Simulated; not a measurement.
The Ac³⁺ ion; electrons: [Rn]. Theory: Dirac Kohn-Sham, Slater X-alpha with alpha = 0.944, spin-unpolarised, spherical densities, point nucleus (computed with the in-house radial solver).

```
Z 89
configuration [Rn]
relativity Dirac
functional xalpha 0.944
spin unpolarised
j_filling average
nucleus point
c 137.035999084
```

Wanted: the number of electrons inside radius r (solid) and the radial density 4πr²ρ (dashed).

The count levels off at 86 electrons. Half of them lie within 0.334 bohr, 90 % within 1.27 bohr and 99 % within 2.54 bohr. The radial density has minima at 0.0189, 0.0780 and 0.219 bohr, where the count stands at 2.1, 11.0 and 30.2; these part the shells that the density resolves.

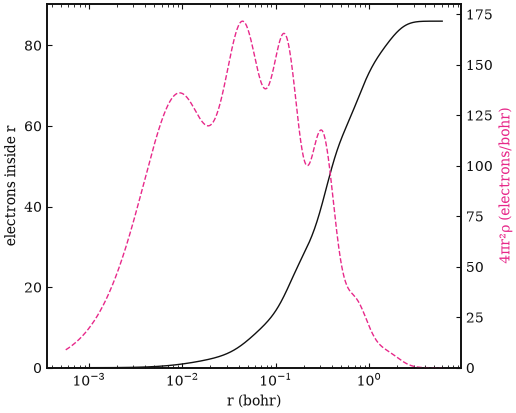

The run behind this took 0.25 s of wall time on one thread (processor not recorded).
